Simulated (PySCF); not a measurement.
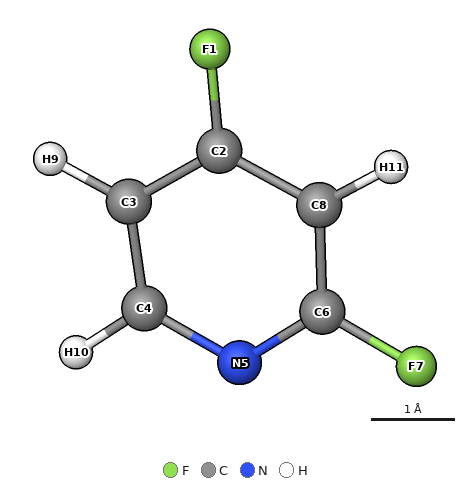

*The structure as given in the input (ball-and-stick view, seen at a tilt; atoms are numbered from 1 in the order of the input).*

Bond lengths as drawn: C–C 1.39 Å, C–F 1.32 Å, C–H 1.09 to 1.10 Å and C–N 1.31 to 1.33 Å.

## Excited-state calculation of C5H3F2N

System: C5H3F2N (2,4-Difluoropyridine).
Method: TDDFT CAM-B3LYP/def2-SVPD, vertical, gas phase, core orbitals frozen in the response (PySCF 2.14.0).

The geometry comes from this level: PBE0-D3(BJ)/def2-SVP.

The input
```
{"job": {"kind": "uv", "xc": "CAM-B3LYP", "basis": "def2-SVPD", "dynamic": true, "nstates": 6, "ntriplets": 0}, "charge": 0, "multiplicity": 1}
F     -1.020715     2.685264     0.045976
C     -0.499597     1.472924    -0.040463
C     -1.336440     0.359086    -0.051332
C     -0.724573    -0.885663    -0.146446
N      0.595077    -1.057102    -0.229202
C      1.343358     0.016625    -0.215939
F      2.650205    -0.168247    -0.300924
C      0.876180     1.327270    -0.120645
H     -2.418762     0.473180     0.012114
H     -1.334875    -1.794939    -0.158576
H      1.550018     2.183522    -0.111326
```

The first line tells a small driver script what to run in PySCF; the rest is the geometry in Å.

Hardware: 1 CPU thread, shared host.

Command:
```bash
OMP_NUM_THREADS=1 python <driver script> task.json out
```

What the program printed
```
coarse grid: 10528 points
cycle   1  E = -446.1232856701  dE =  1.701e+00  |g| = 6.898e-01  |ddm| = 6.687e+00
cycle   2  E = -446.1021579407  dE =  2.113e-02  |g| = 8.272e-01  |ddm| = 2.754e+00
cycle   3  E = -446.2186251890  dE = -1.165e-01  |g| = 7.372e-02  |ddm| = 1.769e+00
cycle   4  E = -446.2194806167  dE = -8.554e-04  |g| = 3.713e-02  |ddm| = 2.153e-01
cycle   5  E = -446.2198104641  dE = -3.298e-04  |g| = 8.945e-03  |ddm| = 1.038e-01
cycle   6  E = -446.2198286663  dE = -1.820e-05  |g| = 3.979e-03  |ddm| = 2.593e-02
cycle   7  E = -446.2198318606  dE = -3.194e-06  |g| = 5.939e-04  |ddm| = 1.046e-02
final grid: 106360 points
cycle   8  E = -446.2881998475  dE = -2.882e-05  |g| = 3.958e-03  |ddm| = 1.214e-01
cycle   9  E = -446.2881982741  dE =  1.573e-06  |g| = 5.156e-03  |ddm| = 2.086e-02
cycle  10  E = -446.2882029022  dE = -4.628e-06  |g| = 3.060e-04  |ddm| = 8.111e-03
cycle  11  E = -446.2882029193  dE = -1.715e-08  |g| = 1.641e-04  |ddm| = 1.128e-03
cycle  12  E = -446.2882029253  dE = -5.985e-09  |g| = 6.620e-05  |ddm| = 5.263e-04
cycle  13  E = -446.2882029263  dE = -1.013e-09  |g| = 1.172e-05  |ddm| = 2.227e-04
cycle  14  E = -446.2882029264  dE = -5.343e-11  |g| = 3.420e-06  |ddm| = 4.546e-05
```

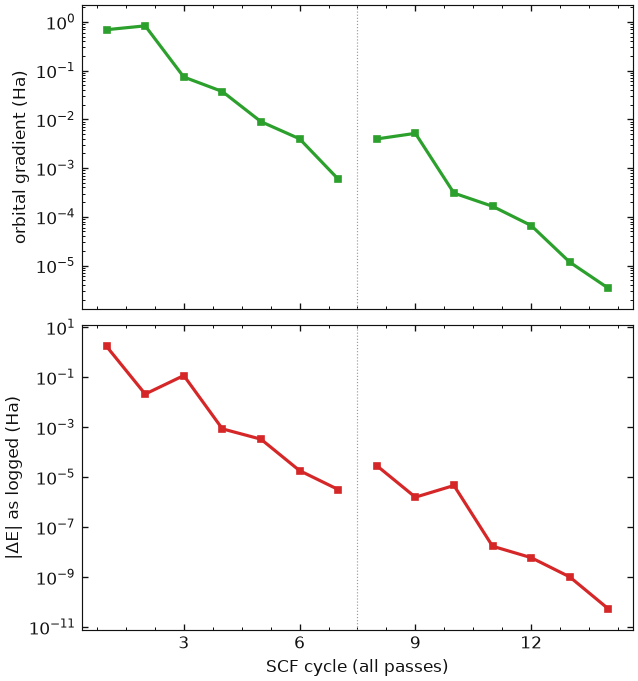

*Convergence of the self-consistent field: orbital gradient and size of the energy change against the SCF cycle. The dotted line marks the change from a coarse to the final integration grid.*

The first 7 cycles use a coarse grid, the final grid takes over at cycle 8, and the field converges after 14 cycles in all.

```
converged SCF energy = -446.2882029264

Static polarisability (au): isotropic 62.527, principal 38.283 72.724 76.573

Singlet excitations
state   eV       nm        f      main configurations
  1   5.6585    219.1   0.03122   H->L 0.60, H-1->L+1 0.19, H->L+1 0.11
  2   5.7107    217.1   0.00263   H-2->L 0.98
  3   6.1118    202.9   0.00105   H-2->L+1 0.98
  4   6.4369    192.6   0.02707   H->L+1 0.46, H-1->L 0.32, H->L 0.18
  5   7.2915    170.0   0.48018   H-1->L 0.42, H->L+1 0.34, H-1->L+1 0.16
  6   7.4974    165.4   0.47809   H-1->L+1 0.59, H->L 0.16, H-1->L 0.14
```

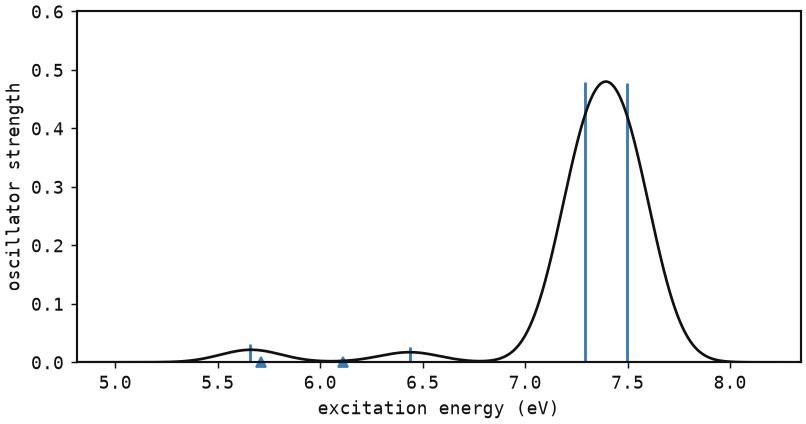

*Computed excitations as sticks (degenerate states added up, dark ones marked on the axis), with a Gaussian envelope of 0.35 eV full width at half maximum, scaled to the tallest.*

Of the 6 states the lowest lies at 5.66 eV (f = 0.031); the strongest line is at 7.29 eV, or 170 nm (f = 0.480).

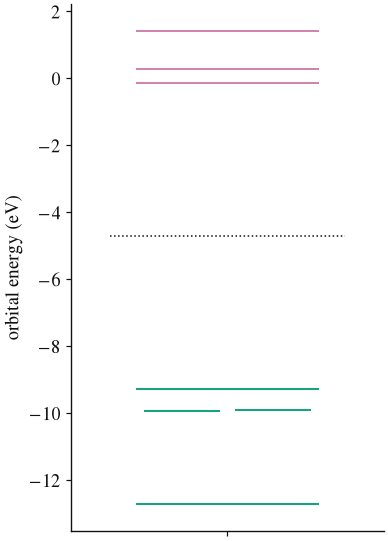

*Orbital energies near the frontier; the dotted line parts filled from empty levels, and levels within 0.02 eV of each other stand side by side.*

Highest filled −9.29 eV, lowest empty −0.14 eV, 9.15 eV apart.

Results in brief

```json
{"quantity": "outcome", "value": "converged"}
{"quantity": "total energy", "value": "−446.288203 hartree"}
{"quantity": "HOMO", "value": "−9.29 eV"}
{"quantity": "LUMO", "value": "−0.14 eV"}
{"quantity": "dipole moment", "value": "2.10 D"}
{"quantity": "mean polarisability", "value": "62.53 a.u."}
{"quantity": "lowest excitation", "value": "5.66 eV"}
{"quantity": "wall time", "value": "90 s"}
{"quantity": "peak memory", "value": "0.85 GiB"}
```

Hardware used: one thread of Intel Xeon at 2.5 GHz. The machine was shared with other jobs.
